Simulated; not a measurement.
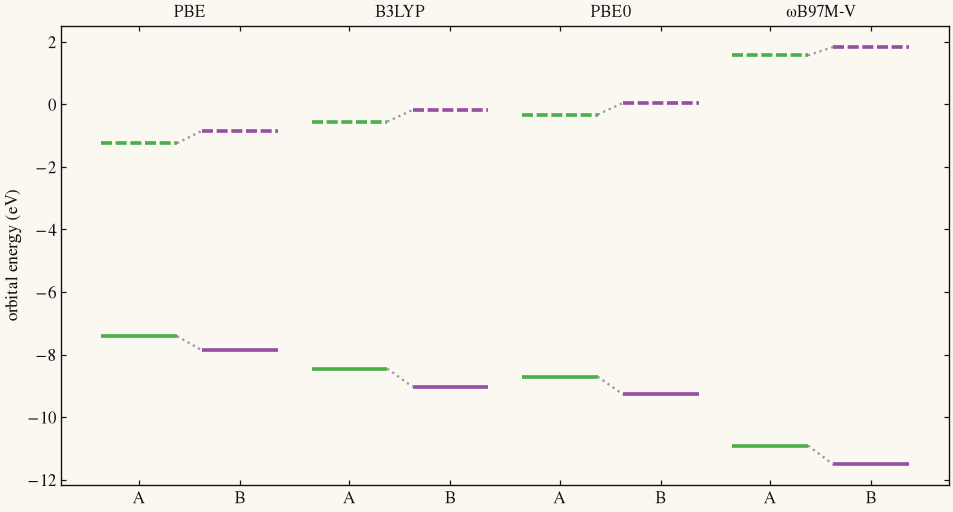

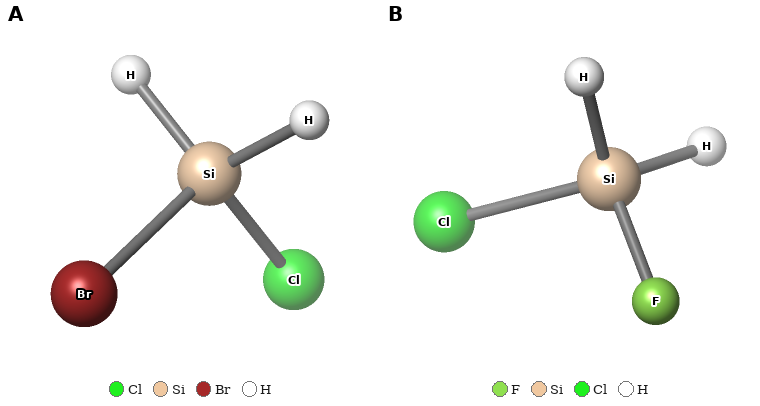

One change: A, SiH₂BrCl (SMILES Cl[SiH2]Br), becomes B, SiH₂ClF (SMILES F[SiH2]Cl). Br on Si is replaced by F. HOMO (solid) and LUMO (dashed) computed in def2-TZVPP at PBE0-D4/def2-TZVP geometries, both minima by their frequencies, gas phase. Empty levels above zero depend strongly on the basis.

What does the change do to HOMO and LUMO?

Answer. PBE: the HOMO falls by 0.46 eV, the LUMO rises by 0.40 eV, and the separation goes from 6.17 to 7.03 eV. B3LYP: the HOMO falls by 0.58 eV, the LUMO rises by 0.37 eV, and the separation goes from 7.89 to 8.85 eV. PBE0: the HOMO falls by 0.57 eV, the LUMO rises by 0.37 eV, and the separation goes from 8.38 to 9.32 eV. ωB97M-V: the HOMO falls by 0.60 eV, the LUMO rises by 0.27 eV, and the separation goes from 12.48 to 13.35 eV.

Do the functionals agree on the effect?

Answer. They agree on the direction for both levels; the HOMO shift lies between −0.60 and −0.46 eV and the LUMO shift between 0.27 and 0.40 eV, while the separations themselves differ by up to 6.3 eV between functionals.
